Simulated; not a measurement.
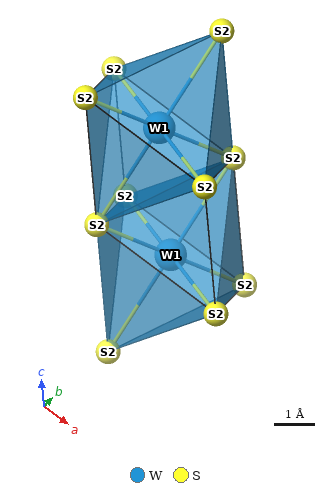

**Figure 1.** The structure (polyhedral view of the cell of the calculation, seen slightly off an axis; polyhedra are completed across the faces of the cell; atoms are numbered from 1 in the order of the input). An atom can appear more than once, as a periodic image.

## WS: one change and its effect

System: WS (I4/mmm, 2 atoms in the cell).
Method of the first run: Kohn-Sham DFT of a periodic cell, PBE0, built-in PAW, no spin polarisation.

The structure was built on a prototype by a generator; it need not be a known phase. Text and figures count atoms from 1; the logs count them from 0 in places.

## Input file, the first run
```yaml
crystal:
  lattice:
    - [-2.15646527, 2.15646527, 2.47472653]
    - [2.15646527, -2.15646527, 2.47472653]
    - [2.15646527, 2.15646527, -2.47472653]
  atoms:
    - { symbol: W, position: [0.5, 0.5, 0.0] }
    - { symbol: S, position: [0.0, 0.0, 0.0] }
hamiltonian:
  xc: pbe0
  pseudopotentials: { kind: paw }
kpoints:
  mp_grid: { grid: [5, 5, 5] }
scf:
  occupations: { method: fermi_dirac, width: 0.05 }
output:
  forces: true
  stress: true
  eigenvalues: true
```

Hardware: 1 × NVIDIA H100 80GB HBM3, 2 threads of AMD EPYC (Zen 3), 144 GiB of memory available, shared host.

## Output, shortened to warnings, some set-up lines, iterations and results (the first run)
```
Warning: output.stress: scf.convergence.dr2_threshold = 1e-7 eV (the SCF's general default) is looser than the 2e-10 eV advised for a printed stress (1e-10 eV for each atom of the cell: 2). What an SCF threshold leaves in a stress goes as its square root, and in the free energy as the threshold itself, and one threshold admits the most on a small cell: of the crystals measured, under no hybrid …
Warning: output.stress: scf.exx.energy_threshold = 1e-6 eV is looser than the 2e-8 eV advised for a stress under a hybrid functional (1e-8 eV for each atom of the cell: 2). Every SCF of the exchange loop can meet its threshold on dr2 while the loop round them stops early: no threshold on dr2 bounds what that leaves in the stress. Set scf.exx.energy_threshold to 2e-8 eV or tighter. The threshold …
Basis set: ecut = 420 eV, 889 PW (Γ), exchange–correlation on 54×54×54 points (8 copies of the dense FFT grid, shifted against one another)
Symmetry: 16 space group operations
k-points: 18 of 125
Initial density: superposition of atomic densities (neutral atoms: chi_scale 0, normalization atom), corrected by the library's trained network
[...]
SCF iter   1: F=—  HF=-11283.346430 eV  |F-HF|=—  |Δ(HF+E_count)|=         —  Δρ=8.79e-3  dr2=1.24e-2  ethr=1.77e-3  ⟨swp⟩=5.8  Hψ=1006  notcnv=0
SCF iter   2: F=—  HF=-11283.346375 eV  |F-HF|=—  |Δ(HF+E_count)|=   5.48e-5  Δρ=4.90e-3  dr2=4.32e-3  ethr=6.22e-5  ⟨swp⟩=2.6  Hψ=500  notcnv=0  defer=1
SCF iter   3: F=—  HF=-11283.346600 eV  |F-HF|=—  |Δ(HF+E_count)|=   2.24e-4  Δρ=4.94e-4  dr2=7.80e-5  ethr=3.65e-7  ⟨swp⟩=3.3  Hψ=1081  notcnv=0
SCF iter   4: F=—  HF=-11283.346625 eV  |F-HF|=—  |Δ(HF+E_count)|=   2.57e-5  Δρ=1.46e-4  dr2=8.23e-6  ethr=3.65e-7  ⟨swp⟩=3.0  Hψ=494  notcnv=0
SCF iter   5: F=—  HF=-11283.346629 eV  |F-HF|=—  |Δ(HF+E_count)|=   3.19e-6  Δρ=4.06e-5  dr2=9.58e-7  ethr=4.12e-8  ⟨swp⟩=2.7  Hψ=477  notcnv=0
[... 61 lines ...]
SCF iter   8: F=-11281.750002 eV  HF=-11281.750002 eV  |F-HF|=7.51e-10  |Δ(HF+E_count)|=   8.32e-8  Δρ=4.26e-6  dr2=7.15e-9  ethr=2.00e-12  ⟨swp⟩=4.7  Hψ=724  notcnv=0
SCF 9 converged in 8 iterations: F = -11281.750002 eV  dr2 = 7.15e-9
SCF iter   1: F=—  HF=-11281.750002 eV  |F-HF|=—  |Δ(HF+E_count)|=         —  Δρ=5.77e-6  dr2=5.06e-9  ethr=6.94e-10  ⟨swp⟩=3.1  Hψ=559  notcnv=0
SCF iter   2: F=-11281.750002 eV  HF=-11281.750002 eV  |F-HF|=4.09e-10  |Δ(HF+E_count)|=   1.77e-9  Δρ=3.20e-6  dr2=1.33e-9  ethr=2.06e-11  ⟨swp⟩=2.4  Hψ=450  notcnv=0
SCF 10 converged in 2 iterations: F = -11281.750002 eV  dr2 = 1.33e-9
  Residual-converged pass: ⟨swp⟩=2.7  Hψ=466  notcnv=0  max |occ|·‖R‖ = 2.3e-6 eV (tolerance 2.4e-6 eV)  dr2=1.34e-9  dr2_onsite=1.29e-10  max |Δocc| = 5.7e-13
hybrid outer 9: dexx = +4.241e-9 eV, tail = 3.85e-9 eV, Δε = 7.21e-5 eV (about 5.40e-5 eV left of the loop's levels), ΔF = 3.16e-30 eV/Å (tail 1.66e-30)
hybrid SCF converged: 9 outer / 53 inner (+8 warm-up), last move |dexx| = 4.24e-9 eV, tail = 3.85e-9 eV
Stability not checked: this state was not tested for a lower state beside it, because the functional holds exact exchange (a hybrid, or Hartree-Fock), whose exchange loop this test does not read (fock_operator; see scf.lower_state_search)
Free energy (F): -11281.750002 eV
Frozen-core exchange: fock
Harris-Foulkes:  -11281.750002 eV  (|F-HF|=4.09e-10)
Internal energy: -11281.747046 eV  (E = F + TS)
E sigma→0 (E₀):  -11281.748524 eV
Entropy (-TS):   -0.002955 eV (-1.478 meV/atom)
Fermi energy:    10.666919 eV
--- Per-component energies (eV) ---
  E_band       = -275.914081
  E_kinetic    = 546.136296
  E_local      = -1192.943705  (includes V_loc(G=0)·N_el)
  E_nonlocal   = 33.028359
  E_hartree    = 413.668393
  E_xc         = -274.966615
  E_vxc        = -244.930962  (∫ρ·V_xc dr)
  E_exx        = -58.583405  (= α·E_x^exact, valence–valence)
  E_paw        = -9185.091313  (= ΣΔE_a)
  E_vpaw       = -127.373891  (= ΣTr[D̂ρ^β])
  E_aug_tail   = -0.000058  (compensation charges beyond the density's cutoff)
  E_ewald      = -1559.967201
  E_core_change = -3.027797  (= ΣΔE_core)
  E_smearing   = -0.002955  (= −TS)
  E_closure    = -0.000000  (closes the sum)
  Σ components = -11281.750002   (vs F -11281.750002, Δ=0.00e0)
--- Forces (eV/Å), atoms counted from 1 ---
  atom   1  W      0.00000000    -0.00000000     0.00000000
  atom   2  S      0.00000000    -0.00000000    -0.00000000
  max |Σ_I F_I| component: 3.31e-29 eV/Å
--- Stress (GPa, compression-positive) ---
      -20.760322      -0.000000       0.000000
       -0.000000     -20.760322      -0.000000
        0.000000      -0.000000     -33.713810
  P = ⅓ Tr σ = -25.0782 GPa (-250.782 kbar)
```

The second run used a changed input.

## The two runs side by side

| quantity | the first run | the second run |
| --- | --- | --- |
| outcome | converged | converged |
| free energy per atom (eV) | −5640.8750 | −5650.2497 |
| energy per atom, smearing taken to zero (eV) | −5640.8743 | −5650.2488 |
| gap on the mesh (eV) | 0.00 | 0.00 |
| pressure (GPa) | −25.08 | −19.76 |
| largest force (eV/Å) | 0.000 | 0.000 |
| SCF iterations | 61 | 62 |
| irreducible k-points | 18 | 18 |
| plane waves at Γ | 889 | 889 |
| wall time (shared host) | 23 s | 30 s |

Which change of the input explains these differences?

The change (lines with − go, lines with + come):
```diff
-  xc: pbe0
+  xc: b3lyp
```

The total energies belong to different methods, so their difference says nothing on which is more stable or more accurate. The pressure goes from −25.08 to −19.76 GPa. The functional changes from PBE0 to b3lyp. The SCF takes 62 iterations against 61.

## Output, shortened to warnings, some set-up lines, iterations and results (the second run)
```
Warning: output.stress: scf.convergence.dr2_threshold = 1e-7 eV (the SCF's general default) is looser than the 2e-10 eV advised for a printed stress (1e-10 eV for each atom of the cell: 2). What an SCF threshold leaves in a stress goes as its square root, and in the free energy as the threshold itself, and one threshold admits the most on a small cell: of the crystals measured, under no hybrid …
Warning: output.stress: scf.exx.energy_threshold = 1e-6 eV is looser than the 2e-8 eV advised for a stress under a hybrid functional (1e-8 eV for each atom of the cell: 2). Every SCF of the exchange loop can meet its threshold on dr2 while the loop round them stops early: no threshold on dr2 bounds what that leaves in the stress. Set scf.exx.energy_threshold to 2e-8 eV or tighter. The threshold …
Basis set: ecut = 420 eV, 889 PW (Γ), exchange–correlation on 54×54×54 points (8 copies of the dense FFT grid, shifted against one another)
Symmetry: 16 space group operations
k-points: 18 of 125
Initial density: superposition of atomic densities (neutral atoms: chi_scale 0, normalization atom), corrected by the library's trained network
[...]
SCF iter   1: F=—  HF=-11301.318100 eV  |F-HF|=—  |Δ(HF+E_count)|=         —  Δρ=1.34e-2  dr2=6.21e-2  ethr=1.77e-3  ⟨swp⟩=6.1  Hψ=1014  notcnv=0
SCF iter   2: F=—  HF=-11301.306310 eV  |F-HF|=—  |Δ(HF+E_count)|=   1.18e-2  Δρ=7.51e-3  dr2=2.27e-2  ethr=3.11e-4  ⟨swp⟩=2.3  Hψ=507  notcnv=0  defer=2
SCF iter   3: F=—  HF=-11301.301662 eV  |F-HF|=—  |Δ(HF+E_count)|=   4.65e-3  Δρ=1.27e-3  dr2=5.36e-4  ethr=2.68e-6  ⟨swp⟩=2.9  Hψ=1163  notcnv=0
SCF iter   4: F=—  HF=-11301.301770 eV  |F-HF|=—  |Δ(HF+E_count)|=   1.07e-4  Δρ=4.60e-4  dr2=8.82e-5  ethr=2.68e-6  ⟨swp⟩=2.2  Hψ=465  notcnv=0
SCF iter   5: F=—  HF=-11301.301836 eV  |F-HF|=—  |Δ(HF+E_count)|=   6.60e-5  Δρ=8.87e-5  dr2=3.61e-6  ethr=4.41e-7  ⟨swp⟩=3.0  Hψ=524  notcnv=0
[... 62 lines ...]
SCF iter  10: F=-11300.499428 eV  HF=-11300.499428 eV  |F-HF|=1.47e-10  |Δ(HF+E_count)|=   2.21e-8  Δρ=6.40e-7  dr2=2.35e-10  ethr=1.68e-12  ⟨swp⟩=5.0  Hψ=884  notcnv=0
SCF 9 converged in 10 iterations: F = -11300.499428 eV  dr2 = 2.35e-10
SCF iter   1: F=—  HF=-11300.499428 eV  |F-HF|=—  |Δ(HF+E_count)|=         —  Δρ=1.21e-6  dr2=3.82e-10  ethr=6.67e-10  ⟨swp⟩=3.0  Hψ=631  notcnv=0
SCF iter   2: F=-11300.499428 eV  HF=-11300.499428 eV  |F-HF|=5.82e-11  |Δ(HF+E_count)|=  1.58e-10  Δρ=5.55e-7  dr2=9.79e-11  ethr=1.76e-12  ⟨swp⟩=3.1  Hψ=605  notcnv=0
SCF 10 converged in 2 iterations: F = -11300.499428 eV  dr2 = 9.79e-11
  Residual-converged pass: ⟨swp⟩=2.0  Hψ=372  notcnv=0  max |occ|·‖R‖ = 2.4e-6 eV (tolerance 2.4e-6 eV)  dr2=9.92e-11  dr2_onsite=3.07e-12  max |Δocc| = 1.2e-14
hybrid outer 9: dexx = +2.799e-10 eV, tail = 2.48e-10 eV, Δε = 4.68e-5 eV (about 1.13e-5 eV left of the loop's levels), ΔF = 2.52e-29 eV/Å (tail 6.35e-30)
hybrid SCF converged: 9 outer / 54 inner (+8 warm-up), last move |dexx| = 2.80e-10 eV, tail = 2.48e-10 eV
Stability not checked: this state was not tested for a lower state beside it, because the functional holds exact exchange (a hybrid, or Hartree-Fock), whose exchange loop this test does not read (fock_operator; see scf.lower_state_search)
Free energy (F): -11300.499428 eV
Frozen-core exchange: fock
Harris-Foulkes:  -11300.499428 eV  (|F-HF|=5.82e-11)
Internal energy: -11300.495780 eV  (E = F + TS)
E sigma→0 (E₀):  -11300.497604 eV
Entropy (-TS):   -0.003647 eV (-1.824 meV/atom)
Fermi energy:    10.837476 eV
--- Per-component energies (eV) ---
  E_band       = -262.424962
  E_kinetic    = 548.964331
  E_local      = -1200.342548  (includes V_loc(G=0)·N_el)
  E_nonlocal   = 34.227452
  E_hartree    = 417.383447
  E_xc         = -291.672983
  E_vxc        = -257.222533  (∫ρ·V_xc dr)
  E_exx        = -46.957547  (= α·E_x^exact, valence–valence)
  E_paw        = -9199.888754  (= ΣΔE_a)
  E_vpaw       = -128.903636  (= ΣTr[D̂ρ^β])
  E_aug_tail   = -0.000055  (compensation charges beyond the density's cutoff)
  E_ewald      = -1559.967201
  E_core_change = -2.241923  (= ΣΔE_core)
  E_smearing   = -0.003647  (= −TS)
  E_closure    = 0.000000  (closes the sum)
  Σ components = -11300.499428   (vs F -11300.499428, Δ=0.00e0)
--- Forces (eV/Å), atoms counted from 1 ---
  atom   1  W      0.00000000    -0.00000000     0.00000000
  atom   2  S      0.00000000    -0.00000000    -0.00000000
  max |Σ_I F_I| component: 3.51e-29 eV/Å
--- Stress (GPa, compression-positive) ---
      -16.158841       0.000000       0.000000
        0.000000     -16.158841      -0.000000
        0.000000       0.000000     -26.956428
  P = ⅓ Tr σ = -19.7580 GPa (-197.580 kbar)
```

For both runs: Warnings: the exchange loop's threshold is looser than advised for the stress; the SCF threshold is looser than advised for the printed stress. Spin–orbit coupling is left out, which matters for W. For the first run: The cell is under a tension of 25 GPa at this level, so it is not at its equilibrium volume. For the second run: Points of doubt noted for this run: forces on files of another functional. The cell is under a tension of 19.8 GPa at this level, so it is not at its equilibrium volume.
